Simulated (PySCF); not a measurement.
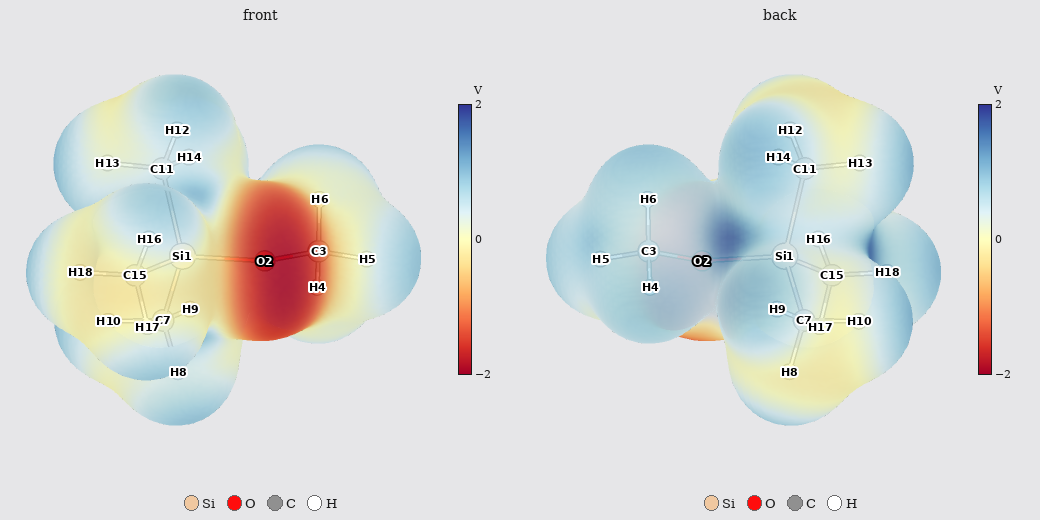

Figure. C₄H₁₂OSi (Si(OMe)Me3). The electrostatic potential painted on the density surface at 0.004 e/bohr³, seen from the front and from behind; the colour scale runs from red (negative) to blue (positive).

Geometry: PBE0-D3(BJ)/def2-SVP.

Theory: PBE0/pcSseg-1, SCF density, gas phase, non-relativistic in PySCF 2.14.0.

```xyz
18

Si   -0.1576   -0.2581   -0.2145
O    -0.1338   -0.2022    1.4632
C     0.4664    0.8103    2.2105
H     1.5469    0.9137    1.9938
H     0.3652    0.5763    3.2822
H    -0.0040    1.7976    2.0388
C     1.6015   -0.2820   -0.8712
H     2.1719   -1.1150   -0.4309
H     2.1369    0.6538   -0.6451
H     1.6086   -0.4085   -1.9658
C    -1.0721    1.2376   -0.8885
H    -2.0796    1.3107   -0.4499
H    -1.1835    1.1673   -1.9826
H    -0.5379    2.1760   -0.6704
C    -1.0547   -1.8406   -0.6338
H    -2.0672   -1.8408   -0.2017
H    -0.5153   -2.7122   -0.2325
H    -1.1479   -1.9668   -1.7240
```

### Describe the electrostatic potential map.

The most negative region (about −1.9 V, or −44 kcal/mol for a unit charge) lies over O2, the most positive (about +1.5 V, or +35 kcal/mol for a unit charge) over Si1. O2 is a likely acceptor of a hydrogen bond.

### How polar is the molecule by this calculation?

Its dipole moment is 1.17 D.

Run time: the PBE0/pcSseg-1 NMR shielding run behind this (18 atoms in its input) took 37 s of wall time on one thread of Intel Xeon Platinum 8259CL, with a peak memory of 1 GiB. The host was shared with other jobs.
